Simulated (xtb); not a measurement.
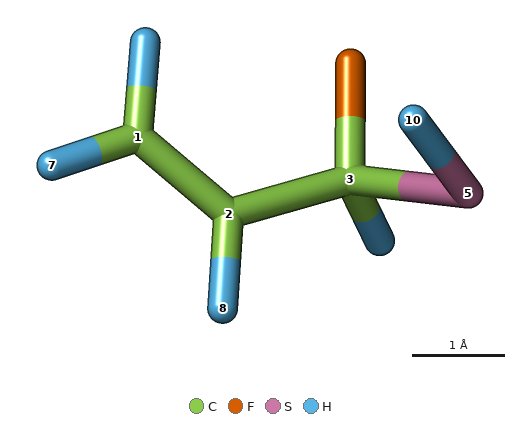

Fig. 1: The input geometry (stick view, seen at an oblique angle; atoms are numbered from 1 in the order of the input). Bond lengths as drawn: C–C 1.32 to 1.49 Å, C–F 1.37 Å, C–H 1.08 to 1.10 Å, C–S 1.84 Å and H–S 1.33 Å.

**Run report: C3H5FS, geometry relaxation (part 1 of 2)**

System: C3H5FS, SMILES C=CC(F)S.
Method: GFN2-xTB (xtb 6.7.1 later snapshot).

The geometry comes from this level: GFN2-xTB.

### Input file (struc.xyz)
```
10

C     -1.508200    -0.054580     0.338060
C     -0.467740    -0.379730    -0.406840
C      0.778660     0.432110    -0.498670
F      0.649510     1.646210     0.113620
S      2.193290    -0.482460     0.245130
H     -1.524900     0.853800     0.917260
H     -2.383960    -0.677110     0.384100
H     -0.433420    -1.289970    -0.987580
H      1.080550     0.619210    -1.535870
H      1.616200    -0.667480     1.430800
```

Launch command:
```bash
xtb struc.xyz --ohess tight --gfn2 > xtb.out
```

### What the program printed
```
* xtb version 6.7.1
   ID    Z sym.   atoms
    1    6 C      1-3
    2    9 F      4
    3   16 S      5
    4    1 H      6-10

           -------------------------------------------------
          |                Calculation Setup                |
           -------------------------------------------------

          program call               : xtb struc.xyz --ohess tight --gfn2
          coordinate file            : struc.xyz
          omp threads                :                     1

           -------------------------------------------------
          |                 G F N 2 - x T B                 |
           -------------------------------------------------

      * Hamiltonian:
        H0-scaling (s, p, d)           1.850000    2.230000    2.230000
        zeta-weighting                 0.500000
      * Dispersion:
        s8                             2.700000
        a1                             0.520000
        a2                             5.000000
        s9                             5.000000
      * Repulsion:
        kExp                           1.500000    1.000000
        rExp                           1.000000
      * Coulomb:
        alpha                          2.000000
        third order                    shell-resolved
        anisotropic                    true
        a3                             3.000000
        a5                             4.000000
        cn-shift                       1.200000
        cn-exp                         4.000000
        max-rad                        5.000000

          ...................................................
          :                      SETUP                      :
          :.................................................:
          :  # basis functions                  31          :
          :  # atomic orbitals                  30          :
          :  # shells                           16          :
          :  # electrons                        30          :
          :  max. iterations                   250          :
          :  Hamiltonian                  GFN2-xTB          :
          :  restarted?                      false          :
          :  GBSA solvation                  false          :
          :  PC potential                    false          :
          :  electronic temp.          300.0000000     K    :
          :  accuracy                    1.0000000          :
          :  -> integral cutoff          0.2500000E+02      :
          :  -> integral neglect         0.1000000E-07      :
          :  -> SCF convergence          0.1000000E-05 Eh   :
          :  -> wf. convergence          0.1000000E-03 e    :
          :  Broyden damping             0.4000000          :
          :  net charge                          0          :
          :  unpaired electrons                  0          :
          ...................................................

 iter      E             dE          RMSdq      gap      omega  full diag
   1    -17.0355574 -0.170356E+02  0.485E+00    4.75       0.0  T
   2    -17.0663369 -0.307795E-01  0.295E+00    4.03       1.0  T
   3    -17.0654872  0.849710E-03  0.129E+00    3.88       1.0  T
   4    -17.0699362 -0.444899E-02  0.565E-01    3.89       1.0  T
   5    -17.0713012 -0.136502E-02  0.232E-01    3.87       1.0  T
   6    -17.0713984 -0.972073E-04  0.672E-02    3.89       1.0  T
   7    -17.0714075 -0.908261E-05  0.187E-02    3.89       1.7  T
   8    -17.0714077 -0.134300E-06  0.443E-03    3.89       7.1  T
   9    -17.0714077 -0.189814E-07  0.126E-03    3.89      25.1  T
  10    -17.0714077 -0.286153E-08  0.561E-04    3.89      56.3  T
  11    -17.0714077 -0.684622E-09  0.114E-04    3.89     277.5  T

   *** convergence criteria satisfied after 11 iterations ***

         #    Occupation            Energy/Eh            Energy/eV
      -------------------------------------------------------------
         1        2.0000           -0.8271931             -22.5091
       ...           ...                  ...                  ...
         9        2.0000           -0.5076503             -13.8139
        10        2.0000           -0.5001408             -13.6095
        11        2.0000           -0.4788945             -13.0314
        12        2.0000           -0.4747140             -12.9176
        13        2.0000           -0.4562287             -12.4146
        14        2.0000           -0.4334289             -11.7942
        15        2.0000           -0.3925982             -10.6831 (HOMO)
        16                         -0.2496286              -6.7927 (LUMO)
        17                         -0.2087879              -5.6814
        18                         -0.1337534              -3.6396
        19                         -0.0427252              -1.1626
        20                         -0.0287257              -0.7817
       ...                                ...                  ...
        30                          0.5958726              16.2145
      -------------------------------------------------------------
                  HL-Gap            0.1429697 Eh            3.8904 eV
             Fermi-level           -0.3211134 Eh           -8.7379 eV

 SCC (total)                   0 d,  0 h,  0 min,  0.005 sec
 SCC setup                      ...        0 min,  0.000 sec (  1.935%)
 Dispersion                     ...        0 min,  0.000 sec (  0.970%)
 classical contributions        ...        0 min,  0.000 sec (  0.172%)
 integral evaluation            ...        0 min,  0.001 sec ( 13.307%)
 iterations                     ...        0 min,  0.003 sec ( 56.196%)
 molecular gradient             ...        0 min,  0.001 sec ( 25.041%)
 printout                       ...        0 min,  0.000 sec (  2.100%)

         :::::::::::::::::::::::::::::::::::::::::::::::::::::
         ::                     SUMMARY                     ::
         :::::::::::::::::::::::::::::::::::::::::::::::::::::
         :: total energy             -16.906108733700 Eh    ::
         :: gradient norm              0.000284407317 Eh/a0 ::
         :: HOMO-LUMO gap              3.890402725986 eV    ::
         ::.................................................::
         :: SCC energy               -17.071403620650 Eh    ::
         :: -> isotropic ES            0.017712242741 Eh    ::
         :: -> anisotropic ES          0.000780395187 Eh    ::
         :: -> anisotropic XC          0.005093101846 Eh    ::
         :: -> dispersion             -0.005631294657 Eh    ::
         :: repulsion energy           0.165294886950 Eh    ::
         :: add. restraining           0.000000000000 Eh    ::
         :: total charge              -0.000000000000 e     ::
         :::::::::::::::::::::::::::::::::::::::::::::::::::::

      -----------------------------------------------------------
     |                   =====================                   |
     |                        A N C O P T                        |
     |                   =====================                   |
     |               Approximate Normal Coordinate               |
     |                Rational Function Optimizer                |
      -----------------------------------------------------------

          ...................................................
          :                      SETUP                      :
          :.................................................:
          :   optimization level             tight          :
          :   max. optcycles                   200          :
          :   ANC micro-cycles                  20          :
          :   degrees of freedom                24          :
          :.................................................:
          :   RF solver                   davidson          :
          :   write xtbopt.log                true          :
          :   linear?                        false          :
          :   energy convergence         0.1000000E-05 Eh   :
          :   grad. convergence          0.8000000E-03 Eh/α :
          :   maximum RF displ.          1.0000000          :
          :   Hlow (freq-cutoff)         0.1000000E-01      :
          :   Hmax (freq-cutoff)         5.0000000          :
          :   S6 in model hess.         20.0000000          :
          ...................................................

generating ANC from exact Hessian ...
Using Lindh-Hessian (1995)
 Shifting diagonal of input Hessian by    4.9394439603853832E-003
 Lowest  eigenvalues of input Hessian
    0.000000    0.000000    0.000000    0.000000    0.000000    0.000000
    0.010000    0.010250    0.017991    0.026495    0.029186    0.040921
    0.049909    0.068962    0.081079    0.106264    0.113338    0.137820
 Highest eigenvalues
    0.894248    0.986541    1.170396    1.391515    1.597514    1.962023

........................................................................
.............................. CYCLE    1 ..............................
........................................................................

 iter      E             dE          RMSdq      gap      omega  full diag
   1    -17.0714077 -0.170714E+02  0.218E-05    3.89       0.0  T
   2    -17.0714077 -0.138556E-12  0.137E-05    3.89    2304.7  T
   3    -17.0714077  0.159872E-12  0.649E-06    3.89    4872.0  T
     SCC iter.                  ...        0 min,  0.001 sec
     gradient                   ...        0 min,  0.001 sec
 * total energy  :   -16.9061087 Eh     change       -0.1389466E-10 Eh
   gradient norm :     0.0002842 Eh/α   predicted     0.0000000E+00 (-100.00%)
   displ. norm   :     0.0057108 α      lambda       -0.3204777E-06
   maximum displ.:     0.0037513 α      in ANC's #2, #1, #3, ...

   *** GEOMETRY OPTIMIZATION CONVERGED AFTER 1 ITERATIONS ***

------------------------------------------------------------------------
 total energy gain   :        -0.0000000 Eh       -0.0000 kcal/mol
 total RMSD          :         0.0000000 a0        0.0000 Å
 total power (kW/mol):        -0.0000000 (step)   -0.0000 (real)
------------------------------------------------------------------------

 ANCopt (total)                0 d,  0 h,  0 min,  0.004 sec
 optimizer setup                ...        0 min,  0.000 sec (  1.697%)
 model hessian                  ...        0 min,  0.001 sec ( 13.604%)
 ANC generation                 ...        0 min,  0.000 sec (  3.323%)
 coordinate transformation      ...        0 min,  0.000 sec (  0.323%)
 single point calculation       ...        0 min,  0.003 sec ( 69.249%)
 optimization log               ...        0 min,  0.000 sec (  2.081%)
 hessian update                 ...        0 min,  0.000 sec (  0.067%)
 rational function              ...        0 min,  0.000 sec (  3.102%)

================
 final structure:
================
10
 xtb: 6.7.1
C           -1.50820000000000       -0.05458000000000        0.33806000000000
C           -0.46774000000000       -0.37973000000000       -0.40684000000000
C            0.77866000000000        0.43211000000000       -0.49867000000000
F            0.64951000000000        1.64621000000000        0.11362000000000
S            2.19329000000000       -0.48246000000000        0.24513000000000
H           -1.52490000000000        0.85380000000000        0.91726000000000
H           -2.38396000000000       -0.67711000000000        0.38410000000000
H           -0.43342000000000       -1.28997000000000       -0.98758000000000
H            1.08055000000000        0.61921000000000       -1.53587000000000
H            1.61620000000000       -0.66748000000000        1.43080000000000

 Bond Distances (Angstroems)
 ---------------------------
C1-C2=1.3203         C1-H6=1.0775         C1-H7=1.0755         C2-C1=1.3203         C2-C3=1.4903         C2-H8=1.0803
C3-C2=1.4903         C3-F4=1.3659         C3-S5=1.8414         C3-H9=1.0963         F4-C3=1.3659         S5-C3=1.8414
S5-H10=1.3316        H6-C1=1.0775         H7-C1=1.0755         H8-C2=1.0803         H9-C3=1.0963         H10-S5=1.3316
 C  H  Rav=1.0824 sigma=0.0082  Rmin=1.0755  Rmax=1.0963     4
 C  C  Rav=1.4053 sigma=0.0850  Rmin=1.3203  Rmax=1.4903     2
 F  C  Rav=1.3659 sigma=0.0000  Rmin=1.3659  Rmax=1.3659     1
 S  H  Rav=1.3316 sigma=0.0000  Rmin=1.3316  Rmax=1.3316     1
 S  C  Rav=1.8414 sigma=0.0000  Rmin=1.8414  Rmax=1.8414     1

 selected bond angles (degree)
 --------------------
H6-C1-C2=121.54                H7-C1-C2=121.56                H7-C1-H6=116.90                C3-C2-C1=124.03
H8-C2-C1=122.40                H8-C2-C3=113.54                F4-C3-C2=112.18                S5-C3-C2=110.31
S5-C3-F4=109.45                H9-C3-C2=112.43                H9-C3-F4=107.36                H9-C3-S5=104.79
H10-S5-C3= 95.49

 selected dihedral angles (degree)
 ---------------------------------
C3-C2-C1-H6=  1.65            C3-C2-C1-H7=180.78            H8-C2-C1-H6=179.57            H8-C2-C1-H7=358.70
F4-C3-C2-C1=350.85            F4-C3-C2-H8=172.77            S5-C3-C2-C1=113.15            S5-C3-C2-H8=295.07
H9-C3-C2-C1=229.73            H9-C3-C2-H8= 51.64            H10-S5-C3-C2=304.31           H10-S5-C3-F4= 68.20
H10-S5-C3-H9=183.08
           -------------------------------------------------
          |                Final Singlepoint                |
           -------------------------------------------------

          ...................................................
          :                      SETUP                      :
          :.................................................:
          :  # basis functions                  31          :
          :  # atomic orbitals                  30          :
          :  # shells                           16          :
          :  # electrons                        30          :
          :  max. iterations                   250          :
          :  Hamiltonian                  GFN2-xTB          :
          :  restarted?                      false          :
          :  GBSA solvation                  false          :
          :  PC potential                    false          :
          :  electronic temp.          300.0000000     K    :
          :  accuracy                    1.0000000          :
          :  -> integral cutoff          0.2500000E+02      :
          :  -> integral neglect         0.1000000E-07      :
          :  -> SCF convergence          0.1000000E-05 Eh   :
          :  -> wf. convergence          0.1000000E-03 e    :
          :  Broyden damping             0.4000000          :
          :  net charge                          0          :
          :  unpaired electrons                  0          :
          ...................................................

 iter      E             dE          RMSdq      gap      omega  full diag
   1    -17.0714077 -0.170714E+02  0.244E-06    3.89       0.0  T
   2    -17.0714077 -0.106581E-13  0.180E-06    3.89   17571.7  T
   3    -17.0714077 -0.710543E-14  0.956E-07    3.89   33062.5  T

   *** convergence criteria satisfied after 3 iterations ***
```

Cost: the xtb run behind this (10 atoms in its input) took 0.24 s of wall time on one thread of Arm Neoverse V1. The host was shared with other jobs.
